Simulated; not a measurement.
## Geometry relaxation, with input and output: GeH₃

- system: GeH₃, multiplicity 2
- method: B3LYP/def2-SVP, UKS

Figures and captions count atoms from 1; the log counts them from 0 in places.

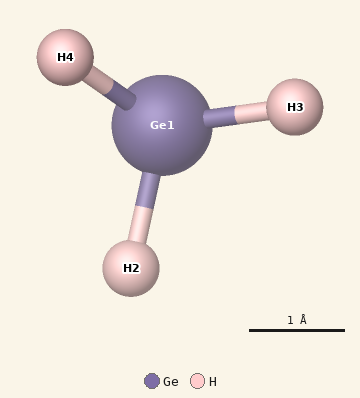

The input geometry (ball-and-stick view, seen at a tilt; atoms are numbered from 1 in the order of the input). Sticks mark near contacts.

The input:
```yaml
crystal:
  periodic: [false, false, false]
  atoms:
    - {symbol: Ge, position_ang: [0.428200, 0.960300, -0.065100]}
    - {symbol: H, position_ang: [0.095700, 1.599200, -1.428000]}
    - {symbol: H, position_ang: [-0.136400, 1.887000, 1.024800]}
    - {symbol: H, position_ang: [1.963300, 0.960200, 0.062300]}
basis:
  gaussian: {orbitals: def2-SVP}
magnetization: {spin_polarized: true, initial_magnetization: 1}
hamiltonian: {xc: {name: B3LYP}}
relax: {}
```

Hardware: 1 thread of Arm Neoverse V1, 24 GiB of memory available, shared host.

Launched with:
```bash
dft run job.yaml --threads 1 --pin off --max-ram 3480MiB --events-out events.jsonl --progress --plain --runs-dir runs
```

What the program printed:
```
The last accepted step is kept in runs//last_step.txt (removed where the run ends without a failure and the disk answers)
Functional definition: B3LYP
  name "B3LYP"
  parameter a0 = 0.2
  parameter ax = 0.72
  parameter ac = 0.81
  exchange = (1 - a0 - ax)*slater_x + ax*b88_x + a0*exact_x
  correlation = (1 - ac)*vwn_rpa_c + ac*lyp_c
511 factors; integrals over basis functions are off by at most 2.9e-4 eV
mean field evaluation 1: about -56559.3247 eV, gradient 1.1e1 eV
mean field evaluation 2: about -56559.5543 eV, gradient 9.5e0 eV
mean field evaluation 4: about -56559.7429 eV, gradient 1.8e-1 eV
mean field evaluation 8: about -56559.7447 eV, gradient 5.1e-3 eV
mean field -56559.74466032 eV, -2078.5322786949 hartree, gradient 2.7e-5 eV, S^2 0.750947; 0 other end points of the search recorded, 0 dependent functions left out
the calculation of the forces begins
reference -56559.74485028 eV, -2078.5322856759 hartree; 18, 17 occupied and 29, 30 virtual orbitals, 511 factors
relax step   1: F+E_penalty+E_count = -56559.74466032 eV  Δ(F+E_penalty+E_count) = +0.000e0 eV  max|allowed force component| = 2.711e-1 eV/Å  Δτ_max = 0.0000 Å  (23 SCF iters, accepted)
these checks for a lower state are left out or cut short: starts, cluster_reference, orbital_swaps, neighbouring_geometries, increment
511 factors; integrals over basis functions are off by at most 3.1e-4 eV
mean field evaluation 16: about -56559.7657 eV, gradient 4.1e-2 eV
mean field -56559.76575889 eV, -2078.5330540531 hartree, gradient 5.5e-5 eV, S^2 0.751073; 0 other end points of the search recorded, 0 dependent functions left out
the calculation of the forces begins
reference -56559.76595012 eV, -2078.5330610806 hartree; 18, 17 occupied and 29, 30 virtual orbitals, 511 factors
relax step   2: F+E_penalty+E_count = -56559.76575889 eV  Δ(F+E_penalty+E_count) = -2.110e-2 eV  max|allowed force component| = 1.601e-1 eV/Å  Δτ_max = 0.0856 Å  (23 SCF iters, accepted)
these checks for a lower state are left out or cut short: starts, cluster_reference, orbital_swaps, neighbouring_geometries, increment
511 factors; integrals over basis functions are off by at most 3.0e-4 eV
mean field -56559.77171371 eV, -2078.5332728886 hartree, gradient 2.9e-5 eV, S^2 0.751018; 0 other end points of the search recorded, 0 dependent functions left out
the calculation of the forces begins
reference -56559.77190448 eV, -2078.5332798993 hartree; 18, 17 occupied and 29, 30 virtual orbitals, 511 factors
relax step   3: F+E_penalty+E_count = -56559.77171371 eV  Δ(F+E_penalty+E_count) = -5.955e-3 eV  max|allowed force component| = 2.329e-2 eV/Å  Δτ_max = 0.0256 Å  (23 SCF iters, accepted)
these checks for a lower state are left out or cut short: starts, cluster_reference, orbital_swaps, neighbouring_geometries, increment
511 factors; integrals over basis functions are off by at most 3.0e-4 eV
mean field -56559.77158549 eV, -2078.5332681765 hartree, gradient 1.9e-5 eV, S^2 0.751030; 0 other end points of the search recorded, 0 dependent functions left out
the calculation of the forces begins
reference -56559.77177623 eV, -2078.5332751862 hartree; 18, 17 occupied and 29, 30 virtual orbitals, 511 factors
relax step   4: F+E_penalty+E_count = -56559.77158549 eV  Δ(F+E_penalty+E_count) = +1.282e-4 eV  max|allowed force component| = 4.598e-2 eV/Å  Δτ_max = 0.0042 Å  (23 SCF iters, rejected (line search))
these checks for a lower state are left out or cut short: starts, cluster_reference, orbital_swaps, neighbouring_geometries, increment
511 factors; integrals over basis functions are off by at most 3.0e-4 eV
mean field evaluation 32: about -56559.7718 eV, gradient 3.0e-5 eV
mean field -56559.77175957 eV, -2078.5332745738 hartree, gradient 3.1e-5 eV, S^2 0.751021; 0 other end points of the search recorded, 0 dependent functions left out
the calculation of the forces begins
reference -56559.77195032 eV, -2078.5332815837 hartree; 18, 17 occupied and 29, 30 virtual orbitals, 511 factors
relax step   5: F+E_penalty+E_count = -56559.77175957 eV  Δ(F+E_penalty+E_count) = -4.586e-5 eV  max|allowed force component| = 3.634e-4 eV/Å  Δτ_max = 0.0014 Å  (19 SCF iters, accepted)
```

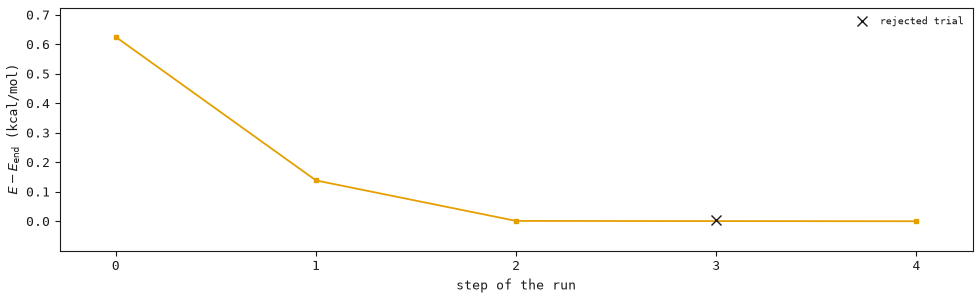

Progress of the relaxation, step by step (the first geometry is step 0 here and step 1 in the log).

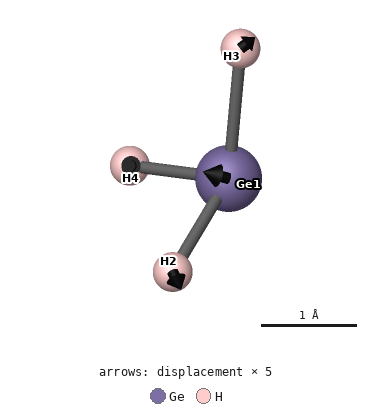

The starting structure with the displacements as black arrows, magnified 5 times (ball-and-stick view, seen at a tilt). The two geometries are laid on each other by the best rigid fit. The energy falls by 0.62 kcal/mol in 4 geometry steps. The largest force component goes from 0.27 to 0.00036 eV/Å. The line search rejected the trial step at point 3 (counted from 0) and went back. Ge1 moves most after the best rigid fit: 0.061 Å. Largest moves by element: Ge 0.061 Å, H 0.046 Å. Distances before and after: Ge1–H2 1.542 → 1.548 Å. Among the angles that change: H2–Ge1–H3 107.3° → 110.7°, H3–Ge1–H4 107.9° → 110.7°. (Atoms are counted from 1 in the order of the input.)

```
511 factors; integrals over basis functions are off by at most 3.0e-4 eV
mean field -56559.77175957 eV, -2078.5332745738 hartree, gradient 3.1e-5 eV, S^2 0.751021; 1 other end points of the search recorded, 0 dependent functions left out
the calculation of the forces begins
reference -56559.77195032 eV, -2078.5332815837 hartree; 18, 17 occupied and 29, 30 virtual orbitals, 511 factors
Total energy: -56559.77195032 eV, -2078.5332815837 hartree
Atom 0 at     0.451438     1.015517    -0.074639 Å, force     0.000026    -0.000227    -0.000363 eV/Å
Atom 1 at     0.069473     1.584206    -1.462416 Å, force     0.000013    -0.000005     0.000132 eV/Å
Atom 2 at    -0.159474     1.878138     1.055771 Å, force    -0.000067     0.000192     0.000185 eV/Å
Atom 3 at     1.989363     0.928839     0.075283 Å, force     0.000028     0.000041     0.000047 eV/Å
Dipole moment:    -0.003293    -0.008109     0.000659 e Å
```

Trajectory as extended XYZ (Å, eV, eV/Å), 5 frames, from step=1 to step=5:
```
4
Properties=species:S:1:pos:R:3:forces:R:3 step=1 energy=-56559.74466
Ge    0.4282    0.9603   -0.0651    0.1310   0.2711  -0.0989
H     0.0957    1.5992   -1.4280   -0.1483  -0.0840  -0.2070
H    -0.1364    1.8870    1.0248   -0.1726  -0.0022   0.2383
H     1.9633    0.9602    0.0623    0.1899  -0.1849   0.0677
4
Properties=species:S:1:pos:R:3:forces:R:3 step=2 energy=-56559.76576
Ge    0.4609    1.0384   -0.0779   -0.0263  -0.0718   0.0039
H     0.0569    1.5786   -1.4801    0.0834   0.0066   0.1601
H    -0.1703    1.8750    1.0705    0.0887  -0.0181  -0.1285
H     2.0032    0.9147    0.0815   -0.1458   0.0833  -0.0355
4
Properties=species:S:1:pos:R:3:forces:R:3 step=3 energy=-56559.77171
Ge    0.4512    1.0150   -0.0744    0.0090   0.0155  -0.0094
H     0.0690    1.5845   -1.4636    0.0066  -0.0090   0.0233
H    -0.1600    1.8786    1.0566    0.0067  -0.0084  -0.0118
H     1.9906    0.9286    0.0755   -0.0223   0.0019  -0.0021
4
Properties=species:S:1:pos:R:3:forces:R:3 step=4 energy=-56559.77159 accepted=F
Ge    0.4528    1.0189   -0.0749   -0.0191  -0.0460   0.0050
H     0.0695    1.5830   -1.4613   -0.0065   0.0184  -0.0319
H    -0.1594    1.8767    1.0550   -0.0109   0.0241   0.0239
H     1.9879    0.9281    0.0752    0.0365   0.0036   0.0030
4
Properties=species:S:1:pos:R:3:forces:R:3 step=5 energy=-56559.77176
Ge    0.4514    1.0155   -0.0746    0.0000  -0.0002  -0.0004
H     0.0695    1.5842   -1.4624    0.0000   0.0000   0.0001
H    -0.1595    1.8781    1.0558   -0.0001   0.0002   0.0002
H     1.9894    0.9288    0.0753    0.0000   0.0000   0.0000
```

Summary:

- outcome: converged
- total energy: −2078.533282 hartree
- basis functions: 47
- largest force: 0.000 eV/Å
- ⟨S²⟩: 0.751
- SCF solution under orbital rotations: stable
- dipole moment: 0.04 D
- wall time: 7.5 s
- peak memory: 0.11 GiB
